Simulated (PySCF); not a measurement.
**C₃H₇FOSi: core binding energies at several levels of theory**

How much do the core binding energies of C₃H₇FOSi (`C[Si@@H]1OC[C@@H]1F`) depend on the level of theory, and what does each level cost?

The runs use PySCF 2.14.0, with density-fitted response routines of our own; the level of theory stands in each step. All values are computed, except where a source is named. Atoms count from 0, in the outputs and in this text.

### Step 1. The molecule as given

13 atoms, charge 0, multiplicity 1; geometry from: GFN2-xTB. The atoms were then displaced at random by about 0.01 Å, so the start is not that level's minimum.

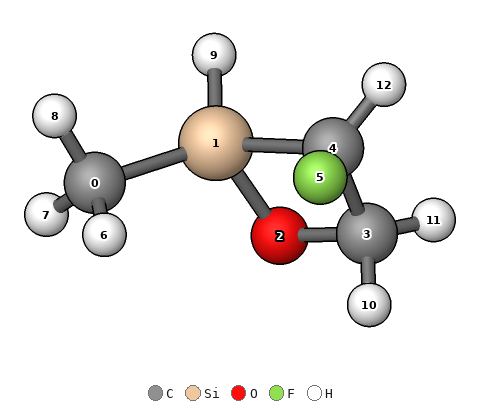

The starting geometry (carbon grey, silicon light orange, oxygen red, fluorine green, hydrogen white), atoms numbered; sticks join atoms by distance.

### Step 2. Optimising the geometry at PBE0-D3(BJ)/def2-SVP

Job settings and geometry (Å):

```
{"job": {"xc": "PBE0", "basis": "def2-SVP", "d3": "d3bj", "grid": 1, "shake": 0.01, "kind": "geom"}, "charge": 0, "multiplicity": 1}
C     -2.040660    -0.189630    -0.134720
Si    -0.372510     0.555700    -0.550370
O      0.681780    -0.504870    -1.255690
C      1.690630    -0.542280    -0.187390
C      1.005060     0.415940     0.791920
F      0.669200    -0.183710     1.993620
H     -1.974310    -0.990140     0.566570
H     -2.523370    -0.532300    -1.044580
H     -2.712930     0.593940     0.313440
H     -0.367900     1.848330    -1.222280
H      1.720740    -1.562770     0.216180
H      2.635080    -0.219350    -0.549510
H      1.595010     1.294260     1.052500
```

On the command line:

```sh
> OMP_NUM_THREADS=1 python probes_run.py task.json out
```

One launch serves the whole session: the jobs run in the order shown.

What it wrote:

```text
step   0  E = -582.34546907  max force = 0.055214
step   1  E = -582.35199394  max force = 0.011913
step   2  E = -582.35328777  max force = 0.003762
step   3  E = -582.35354725  max force = 0.001120
step   4  E = -582.35359389  max force = 0.000987
step   5  E = -582.35362036  max force = 0.000583
step   6  E = -582.35362576  max force = 0.000219
optimisation converged
```

It took 58 s on 1 thread of Intel Xeon Platinum 8259CL at 2.50GHz, shared host; peak memory 0.54 GiB.

Step by step:

| step | energy from step 0 (eV) | largest force component (eV/Å) |
| --- | --- | --- |
| 0 | 0.0000 | 2.8392 |
| 1 | -0.1776 | 0.6126 |
| 2 | -0.2128 | 0.1934 |
| 3 | -0.2198 | 0.0576 |
| 4 | -0.2211 | 0.0508 |
| 5 | -0.2218 | 0.0300 |
| 6 | -0.2220 | 0.0113 |

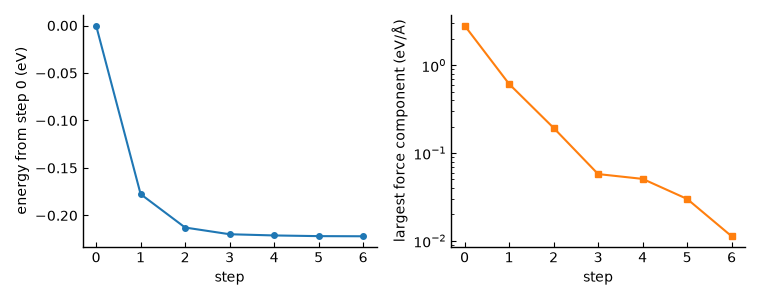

Energy and largest force along the relaxation.

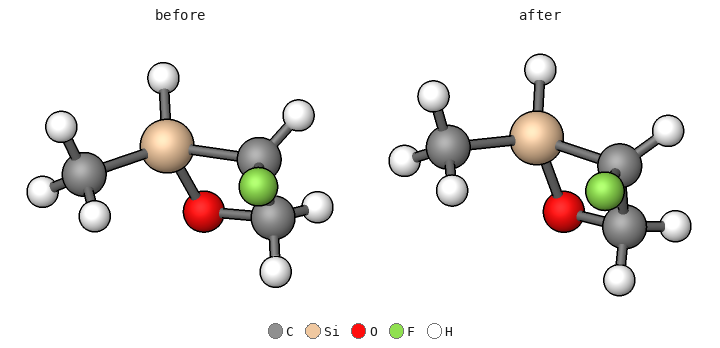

The geometry before (left) and after (right).

Close pairs (by a distance rule), those that changed most:

| bond | before (Å) | after (Å) | change (Å) |
| --- | --- | --- | --- |
| Si1–O2 | 1.653 | 1.698 | +0.045 |
| C3–H11 | 1.062 | 1.104 | +0.042 |
| Si1–H9 | 1.457 | 1.494 | +0.037 |
| O2–C3 | 1.470 | 1.434 | -0.036 |
| C0–H6 | 1.066 | 1.100 | +0.034 |
| C0–H8 | 1.126 | 1.101 | -0.024 |
| Si1–C4 | 1.928 | 1.911 | -0.018 |
| C0–H7 | 1.085 | 1.101 | +0.016 |

The next job starts from the end point, and lists it.

| at the end point | value |
| --- | --- |
| point group (found at 0.08 Å tolerance) | C1 |
| rotational constants (GHz, main isotopes) | 3.758, 2.805, 1.932 |
| dipole moment (D) | 1.13 |

### Step 3. Core holes by ΔSCF: SCAN, X2C

Job settings and geometry (Å):

```
{"job": {"kind": "xps"}, "charge": 0, "multiplicity": 1}
C     -1.990688     0.238285    -0.219347
Si    -0.207685     0.641786    -0.553161
O      0.692406    -0.591336    -1.297201
C      1.536298    -0.818948    -0.160682
C      1.006943     0.208814     0.857118
F      0.428649    -0.383105     1.961030
H     -2.050982    -0.603601     0.486308
H     -2.514700    -0.037563    -1.147845
H     -2.511110     1.103091     0.221658
H     -0.053470     1.957253    -1.243514
H      1.415225    -1.842908     0.234248
H      2.595525    -0.668077    -0.432692
H      1.760972     0.933883     1.201446
```

With the program's defaults for keys left out, this is: delta-SCF UKS SCAN, pcX-2 on the ionised atom, pcseg-1 elsewhere, spin-free X2C.

What it wrote:

```text
ground state, core basis on atom 0 (C), 154 functions
  cycle   1  E = -583.53034811  |g| = 8.02e-01
  cycle   2  E = -583.20507687  |g| = 1.50e+00
  cycle   3  E = -583.64961822  |g| = 2.08e-01
  cycle   4  E = -583.65819857  |g| = 6.98e-02
  cycle   5  E = -583.65920103  |g| = 1.99e-02
  cycle   6  E = -583.65926704  |g| = 8.84e-03
  cycle   7  E = -583.65928159  |g| = 1.40e-03
  cycle   8  E = -583.65928099  |g| = 4.03e-04
  E(ground) = -583.69817689 Eh
hole in C 1s of atom 0
  cycle   1  E = -572.41870291  |g| = 1.50e+00
  cycle   2  E = -571.82274733  |g| = 1.75e+00
  cycle   3  E = -572.92683501  |g| = 3.72e-01
  cycle   4  E = -572.94704483  |g| = 3.06e-01
  cycle   5  E = -572.98351513  |g| = 6.40e-02
  cycle   6  E = -572.98477496  |g| = 2.46e-02
  cycle   7  E = -572.98506567  |g| = 6.73e-03
  cycle   8  E = -572.98508822  |g| = 3.58e-03
  cycle   9  E = -572.98509283  |g| = 1.19e-03
  cycle  10  E = -572.98509454  |g| = 5.14e-04
  cycle  11  E = -572.98509351  |g| = 1.30e-04
  E(ion) = -573.02252310 Eh   <S^2> = 0.7669   hole on atom = 1.000   binding energy = 290.499 eV
ground state, core basis on atom 1 (Si), 165 functions
  cycle   1  E = -583.76260799  |g| = 2.88e-01
  cycle   2  E = -583.76265702  |g| = 4.61e-02
  cycle   3  E = -583.76261690  |g| = 4.08e-02
  cycle   4  E = -583.76291922  |g| = 1.08e-02
  cycle   5  E = -583.76294288  |g| = 2.27e-03
  cycle   6  E = -583.76294351  |g| = 4.58e-04
  E(ground) = -583.76003819 Eh
hole in Si 1s of atom 1
  cycle   1  E = -514.81687918  |g| = 4.35e+00
  cycle   2  E = -514.74517853  |g| = 2.26e+00
  cycle   3  E = -515.32620815  |g| = 1.04e+00
  cycle   4  E = -515.80233938  |g| = 4.48e-01
  cycle   5  E = -515.85536304  |g| = 2.08e-01
  cycle   6  E = -515.87408570  |g| = 5.12e-02
  cycle   7  E = -515.87477875  |g| = 3.06e-02
  cycle   8  E = -515.87509119  |g| = 7.13e-03
  cycle   9  E = -515.87511079  |g| = 2.67e-03
  cycle  10  E = -515.87511354  |g| = 4.70e-04
  E(ion) = -515.87960614 Eh   <S^2> = 0.7524   hole on atom = 1.000   binding energy = 1847.121 eV
hole in Si 2p of atom 1
  cycle   1  E = -579.47721108  |g| = 1.24e+00
  cycle   2  E = -579.22953211  |g| = 1.24e+00
  cycle   3  E = -579.71724351  |g| = 4.32e-01
  cycle   4  E = -579.79160910  |g| = 1.64e-01
  cycle   5  E = -579.79897041  |g| = 7.14e-02
  cycle   6  E = -579.80115174  |g| = 2.49e-02
  cycle   7  E = -579.80137717  |g| = 7.12e-03
  cycle   8  E = -579.80139060  |g| = 3.46e-03
  cycle   9  E = -579.80139618  |g| = 5.18e-04
  cycle  10  E = -579.80139539  |g| = 2.71e-04
  E(ion) = -579.80919216 Eh   <S^2> = 0.7525   hole on atom = 1.003   binding energy = 107.508 eV
  2p3/2 = 107.259 eV   2p1/2 = 107.884 eV
ground state, core basis on atom 2 (O), 154 functions
  cycle   1  E = -583.69238100  |g| = 1.01e-01
  cycle   2  E = -583.69156641  |g| = 8.05e-02
  cycle   3  E = -583.69205972  |g| = 6.40e-02
  cycle   4  E = -583.69277015  |g| = 7.69e-03
  cycle   5  E = -583.69278545  |g| = 9.08e-04
  cycle   6  E = -583.69278516  |g| = 3.27e-04
  E(ground) = -583.72872445 Eh
hole in O 1s of atom 2
  cycle   1  E = -563.10086175  |g| = 2.23e+00
  cycle   2  E = -562.43040420  |g| = 2.33e+00
  cycle   3  E = -563.85089032  |g| = 4.89e-01
  cycle   4  E = -563.90546585  |g| = 2.63e-01
  cycle   5  E = -563.93175675  |g| = 8.11e-02
  cycle   6  E = -563.93356712  |g| = 2.90e-02
  cycle   7  E = -563.93391333  |g| = 5.95e-03
  cycle   8  E = -563.93392975  |g| = 1.30e-03
  cycle   9  E = -563.93393080  |g| = 5.70e-04
  cycle  10  E = -563.93393078  |g| = 2.69e-04
  E(ion) = -563.97000765 Eh   <S^2> = 0.7630   hole on atom = 1.000   binding energy = 537.662 eV
ground state, core basis on atom 3 (C), 154 functions
  cycle   1  E = -583.66259018  |g| = 1.00e-01
  cycle   2  E = -583.65869128  |g| = 1.66e-01
  cycle   3  E = -583.66376833  |g| = 2.07e-02
  cycle   4  E = -583.66385029  |g| = 4.51e-03
  cycle   5  E = -583.66385427  |g| = 1.07e-03
  cycle   6  E = -583.66385586  |g| = 1.89e-04
  E(ground) = -583.70238216 Eh
hole in C 1s of atom 3
  cycle   1  E = -572.35985870  |g| = 1.51e+00
  cycle   2  E = -570.64800887  |g| = 2.28e+00
  cycle   3  E = -572.77085975  |g| = 5.74e-01
  cycle   4  E = -572.86141115  |g| = 3.95e-01
  cycle   5  E = -572.91650996  |g| = 1.14e-01
  cycle   6  E = -572.92087209  |g| = 3.62e-02
  cycle   7  E = -572.92149549  |g| = 1.44e-02
  cycle   8  E = -572.92161473  |g| = 7.74e-03
  cycle   9  E = -572.92165057  |g| = 4.36e-03
  cycle  10  E = -572.92166528  |g| = 2.08e-03
  cycle  11  E = -572.92166907  |g| = 6.52e-04
  cycle  12  E = -572.92166995  |g| = 2.26e-04
  E(ion) = -572.95895013 Eh   <S^2> = 0.7764   hole on atom = 1.000   binding energy = 292.344 eV
ground state, core basis on atom 4 (C), 154 functions
  cycle   1  E = -583.66602363  |g| = 5.99e-02
  cycle   2  E = -583.66594617  |g| = 3.08e-02
  cycle   3  E = -583.66597232  |g| = 2.99e-02
  cycle   4  E = -583.66613042  |g| = 4.83e-03
  cycle   5  E = -583.66613584  |g| = 1.06e-03
  cycle   6  E = -583.66613491  |g| = 2.93e-04
  E(ground) = -583.70464717 Eh
hole in C 1s of atom 4
  cycle   1  E = -572.35230416  |g| = 1.51e+00
  cycle   2  E = -569.12123814  |g| = 2.79e+00
  cycle   3  E = -572.48741101  |g| = 1.04e+00
  cycle   4  E = -572.84482511  |g| = 4.57e-01
  cycle   5  E = -572.91527696  |g| = 1.42e-01
  cycle   6  E = -572.92094147  |g| = 5.83e-02
  cycle   7  E = -572.92226975  |g| = 1.58e-02
  cycle   8  E = -572.92234307  |g| = 8.41e-03
  cycle   9  E = -572.92237973  |g| = 2.09e-03
  cycle  10  E = -572.92238312  |g| = 1.12e-03
  cycle  11  E = -572.92238438  |g| = 4.85e-04
  E(ion) = -572.96091165 Eh   <S^2> = 0.7729   hole on atom = 1.000   binding energy = 292.352 eV
ground state, core basis on atom 5 (F), 154 functions
  cycle   1  E = -583.70517875  |g| = 1.18e-01
  cycle   2  E = -583.70473242  |g| = 6.80e-02
  cycle   3  E = -583.70476875  |g| = 6.72e-02
  cycle   4  E = -583.70538656  |g| = 3.63e-03
  cycle   5  E = -583.70538980  |g| = 5.20e-04
  cycle   6  E = -583.70538978  |g| = 2.29e-04
  E(ground) = -583.74579236 Eh
hole in F 1s of atom 5
  cycle   1  E = -557.36185381  |g| = 2.58e+00
  cycle   2  E = -556.06883117  |g| = 2.60e+00
  cycle   3  E = -557.58461177  |g| = 1.17e+00
  cycle   4  E = -558.18786386  |g| = 4.40e-01
  cycle   5  E = -558.23760727  |g| = 2.13e-01
  cycle   6  E = -558.25499634  |g| = 5.72e-02
  cycle   7  E = -558.25643338  |g| = 7.66e-03
  cycle   8  E = -558.25645722  |g| = 4.02e-03
  cycle   9  E = -558.25646724  |g| = 9.53e-04
  cycle  10  E = -558.25646763  |g| = 2.83e-04
  E(ion) = -558.30298207 Eh   <S^2> = 0.7572   hole on atom = 1.000   binding energy = 692.334 eV
```

Run time: 66 s. Hardware: 1 thread of Intel Xeon Platinum 8259CL at 2.50GHz, shared host; peak memory 0.64 GiB.

Binding energies by hole, beside the orbital energy of the ground state; the difference holds orbital relaxation and, for a density functional, its self-interaction error:

| hole | stands for | environment | ΔSCF (eV; 2p as the shell's mean) | −ε (eV) | ⟨S²⟩ |
| --- | --- | --- | --- | --- | --- |
| C1s on C0 | C0 | methyl carbon bonded to Si | 290.50 | 273.5 | 0.767 |
| Si1s on Si1 | Si1 | silicon bonded to 2 C, O, H, in a 4-membered ring | 1847.12 | 1793.9 | 0.752 |
| Si2p on Si1 | Si1 | silicon bonded to 2 C, O, H, in a 4-membered ring | 107.47 | 96.7 | 0.752 |
| O1s on O2 | O2 | oxygen bonded to C, Si, in a 4-membered ring | 537.66 | 516.3 | 0.763 |
| C1s on C3 | C3 | sp3 CH2 bonded to O | 292.34 | 275.2 | 0.776 |
| C1s on C4 | C4 | sp3 CH bonded to F and Si | 292.35 | 275.5 | 0.773 |
| F1s on F5 | F5 | fluorine on an sp3 carbon | 692.33 | 666.4 | 0.757 |

With the spin-orbit splitting: Si1 2p3/2 107.26, 2p1/2 107.88 eV. The table gives each 2p level as the mean over the whole 2p shell (two parts 2p3/2, one part 2p1/2), which differs a little from the single hole in the log.

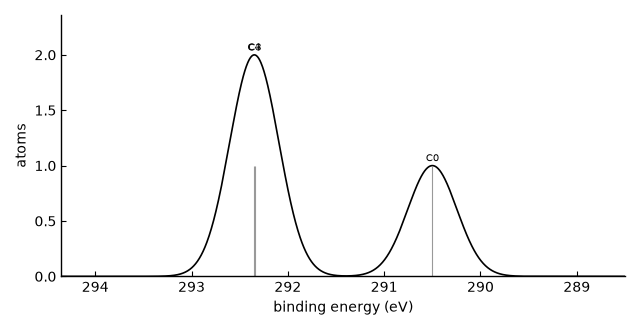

The C1s photoelectron lines, weighted by the number of atoms. Lines are broadened to a width of 0.60 eV (Gaussian).

### Step 4. X-ray photoelectron lines: B3LYP, X2C

Settings changed since step 3:

```diff
@@ -1,2 +1,2 @@
-{"job": {"kind": "xps"}, "charge": 0, "multiplicity": 1}
+{"job": {"kind": "xps", "xc": "B3LYP"}, "charge": 0, "multiplicity": 1}
 C     -1.990688     0.238285    -0.219347
```

Method: delta-SCF UKS B3LYP, pcX-2 on the ionised atom, pcseg-1 elsewhere, spin-free X2C.

What it wrote:

```text
ground state, core basis on atom 0 (C), 154 functions
  cycle   1  E = -583.66936255  |g| = 8.14e-01
  cycle   2  E = -583.41410424  |g| = 1.41e+00
  cycle   3  E = -583.79357669  |g| = 1.47e-01
  cycle   4  E = -583.79748411  |g| = 5.99e-02
  cycle   5  E = -583.79821619  |g| = 1.28e-02
  cycle   6  E = -583.79824424  |g| = 5.33e-03
  cycle   7  E = -583.79824939  |g| = 5.15e-04
  cycle   8  E = -583.79824820  |g| = 1.79e-04
  E(ground) = -583.79886584 Eh
hole in C 1s of atom 0
  cycle   1  E = -572.56107290  |g| = 1.51e+00
  cycle   2  E = -572.11584557  |g| = 1.67e+00
  cycle   3  E = -573.08715416  |g| = 2.80e-01
  cycle   4  E = -573.10616007  |g| = 1.84e-01
  cycle   5  E = -573.11908280  |g| = 3.35e-02
  cycle   6  E = -573.11946899  |g| = 1.16e-02
  cycle   7  E = -573.11953595  |g| = 2.48e-03
  cycle   8  E = -573.11954074  |g| = 1.55e-03
  cycle   9  E = -573.11954053  |g| = 5.70e-04
  cycle  10  E = -573.11954197  |g| = 1.46e-04
  E(ion) = -573.12004595 Eh   <S^2> = 0.7596   hole on atom = 1.000   binding energy = 290.585 eV
ground state, core basis on atom 1 (Si), 165 functions
  cycle   1  E = -583.87372650  |g| = 1.66e-01
  cycle   2  E = -583.87385997  |g| = 4.17e-02
  cycle   3  E = -583.87396951  |g| = 2.36e-02
  cycle   4  E = -583.87405981  |g| = 5.59e-03
  cycle   5  E = -583.87406588  |g| = 1.04e-03
  cycle   6  E = -583.87406573  |g| = 9.58e-05
  E(ground) = -583.87443424 Eh
hole in Si 1s of atom 1
  cycle   1  E = -514.96651642  |g| = 4.39e+00
  cycle   2  E = -515.16618478  |g| = 2.11e+00
  cycle   3  E = -515.72494021  |g| = 8.20e-01
  cycle   4  E = -515.98542205  |g| = 3.82e-01
  cycle   5  E = -516.03218588  |g| = 1.41e-01
  cycle   6  E = -516.04080111  |g| = 2.60e-02
  cycle   7  E = -516.04102285  |g| = 1.14e-02
  cycle   8  E = -516.04106767  |g| = 2.56e-03
  cycle   9  E = -516.04107016  |g| = 5.06e-04
  cycle  10  E = -516.04107024  |g| = 1.37e-04
  E(ion) = -516.04143638 Eh   <S^2> = 0.7519   hole on atom = 1.000   binding energy = 1845.830 eV
hole in Si 2p of atom 1
  cycle   1  E = -579.59628567  |g| = 1.23e+00
  cycle   2  E = -579.51942315  |g| = 1.09e+00
  cycle   3  E = -579.88141177  |g| = 3.06e-01
  cycle   4  E = -579.91690333  |g| = 1.24e-01
  cycle   5  E = -579.92157839  |g| = 4.45e-02
  cycle   6  E = -579.92244562  |g| = 1.22e-02
  cycle   7  E = -579.92250425  |g| = 1.90e-03
  cycle   8  E = -579.92250594  |g| = 1.00e-03
  cycle   9  E = -579.92250665  |g| = 2.34e-04
  E(ion) = -579.92286034 Eh   <S^2> = 0.7527   hole on atom = 1.002   binding energy = 107.528 eV
  2p3/2 = 107.276 eV   2p1/2 = 107.897 eV
ground state, core basis on atom 2 (O), 154 functions
  cycle   1  E = -583.82949123  |g| = 6.93e-02
  cycle   2  E = -583.82930617  |g| = 4.48e-02
  cycle   3  E = -583.82943018  |g| = 3.76e-02
  cycle   4  E = -583.82966830  |g| = 4.26e-03
  cycle   5  E = -583.82967197  |g| = 5.15e-04
  cycle   6  E = -583.82967261  |g| = 1.68e-04
  E(ground) = -583.83007642 Eh
hole in O 1s of atom 2
  cycle   1  E = -563.25245503  |g| = 2.24e+00
  cycle   2  E = -562.77905702  |g| = 2.25e+00
  cycle   3  E = -564.03883846  |g| = 3.58e-01
  cycle   4  E = -564.07135355  |g| = 1.37e-01
  cycle   5  E = -564.07892429  |g| = 3.78e-02
  cycle   6  E = -564.07939582  |g| = 1.05e-02
  cycle   7  E = -564.07943734  |g| = 2.52e-03
  cycle   8  E = -564.07943953  |g| = 5.56e-04
  cycle   9  E = -564.07944081  |g| = 2.76e-04
  E(ion) = -564.07974136 Eh   <S^2> = 0.7575   hole on atom = 1.000   binding energy = 537.434 eV
ground state, core basis on atom 3 (C), 154 functions
  cycle   1  E = -583.80114805  |g| = 7.27e-02
  cycle   2  E = -583.79974546  |g| = 1.07e-01
  cycle   3  E = -583.80177462  |g| = 1.35e-02
  cycle   4  E = -583.80180296  |g| = 4.92e-03
  cycle   5  E = -583.80180944  |g| = 4.60e-04
  E(ground) = -583.80218375 Eh
hole in C 1s of atom 3
  cycle   1  E = -572.50217906  |g| = 1.51e+00
  cycle   2  E = -571.73416980  |g| = 1.96e+00
  cycle   3  E = -573.00256054  |g| = 3.85e-01
  cycle   4  E = -573.03341027  |g| = 2.57e-01
  cycle   5  E = -573.05649186  |g| = 3.85e-02
  cycle   6  E = -573.05707740  |g| = 1.21e-02
  cycle   7  E = -573.05713753  |g| = 3.62e-03
  cycle   8  E = -573.05714441  |g| = 1.83e-03
  cycle   9  E = -573.05714699  |g| = 8.11e-04
  cycle  10  E = -573.05714668  |g| = 1.85e-04
  E(ion) = -573.05749768 Eh   <S^2> = 0.7623   hole on atom = 1.000   binding energy = 292.378 eV
ground state, core basis on atom 4 (C), 154 functions
  cycle   1  E = -583.80361246  |g| = 4.63e-02
  cycle   2  E = -583.80352411  |g| = 3.26e-02
  cycle   3  E = -583.80365552  |g| = 1.91e-02
  cycle   4  E = -583.80372008  |g| = 3.49e-03
  cycle   5  E = -583.80372379  |g| = 5.25e-04
  cycle   6  E = -583.80372422  |g| = 1.96e-04
  E(ground) = -583.80410192 Eh
hole in C 1s of atom 4
  cycle   1  E = -572.49492643  |g| = 1.51e+00
  cycle   2  E = -569.82418247  |g| = 2.68e+00
  cycle   3  E = -572.78601824  |g| = 8.25e-01
  cycle   4  E = -573.00004845  |g| = 4.05e-01
  cycle   5  E = -573.05564703  |g| = 9.09e-02
  cycle   6  E = -573.05840319  |g| = 2.94e-02
  cycle   7  E = -573.05883529  |g| = 5.48e-03
  cycle   8  E = -573.05885199  |g| = 2.51e-03
  cycle   9  E = -573.05885616  |g| = 1.14e-03
  cycle  10  E = -573.05885685  |g| = 6.63e-04
  cycle  11  E = -573.05885785  |g| = 1.88e-04
  E(ion) = -573.05915885 Eh   <S^2> = 0.7618   hole on atom = 1.000   binding energy = 292.385 eV
ground state, core basis on atom 5 (F), 154 functions
  cycle   1  E = -583.84956949  |g| = 8.54e-02
  cycle   2  E = -583.84922466  |g| = 6.14e-02
  cycle   3  E = -583.84958055  |g| = 3.90e-02
  cycle   4  E = -583.84980101  |g| = 2.20e-03
  cycle   5  E = -583.84980399  |g| = 6.34e-04
  cycle   6  E = -583.84980405  |g| = 1.81e-04
  E(ground) = -583.84991715 Eh
hole in F 1s of atom 5
  cycle   1  E = -557.51568187  |g| = 2.60e+00
  cycle   2  E = -557.23145725  |g| = 2.27e+00
  cycle   3  E = -558.29788640  |g| = 5.36e-01
  cycle   4  E = -558.34859710  |g| = 4.15e-01
  cycle   5  E = -558.41562413  |g| = 8.45e-02
  cycle   6  E = -558.41808922  |g| = 2.87e-02
  cycle   7  E = -558.41844159  |g| = 3.68e-03
  cycle   8  E = -558.41844801  |g| = 1.26e-03
  cycle   9  E = -558.41844827  |g| = 3.77e-04
  E(ion) = -558.41848919 Eh   <S^2> = 0.7549   hole on atom = 1.000   binding energy = 692.024 eV
```

It took 82 s on 1 thread of Intel Xeon Platinum 8259CL at 2.50GHz, shared host; peak memory 0.64 GiB.

The holes in one table. −ε is the ground-state orbital energy:

| hole | stands for | environment | ΔSCF (eV; 2p as the shell's mean) | −ε (eV) | ⟨S²⟩ |
| --- | --- | --- | --- | --- | --- |
| C1s on C0 | C0 | methyl carbon bonded to Si | 290.59 | 276.9 | 0.760 |
| Si1s on Si1 | Si1 | silicon bonded to 2 C, O, H, in a 4-membered ring | 1845.83 | 1803.4 | 0.752 |
| Si2p on Si1 | Si1 | silicon bonded to 2 C, O, H, in a 4-membered ring | 107.48 | 99.3 | 0.753 |
| O1s on O2 | O2 | oxygen bonded to C, Si, in a 4-membered ring | 537.43 | 520.5 | 0.758 |
| C1s on C3 | C3 | sp3 CH2 bonded to O | 292.38 | 278.6 | 0.762 |
| C1s on C4 | C4 | sp3 CH bonded to F and Si | 292.38 | 278.8 | 0.762 |
| F1s on F5 | F5 | fluorine on an sp3 carbon | 692.02 | 671.9 | 0.755 |

With the spin-orbit splitting: Si1 2p3/2 107.28, 2p1/2 107.90 eV. The table gives each 2p level as the mean over the whole 2p shell (two parts 2p3/2, one part 2p1/2), which differs a little from the single hole in the log.

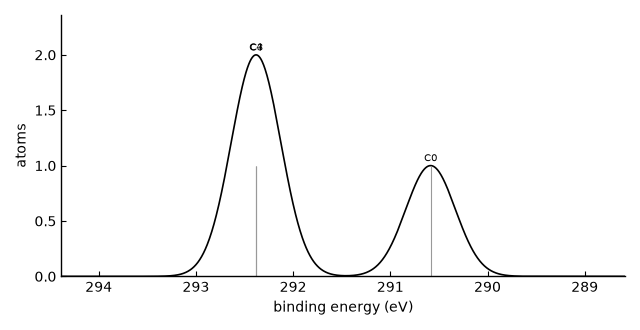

The C1s photoelectron lines, weighted by the number of atoms. Lines are broadened to a width of 0.60 eV (Gaussian).

(Continued in part 2 of 4.)
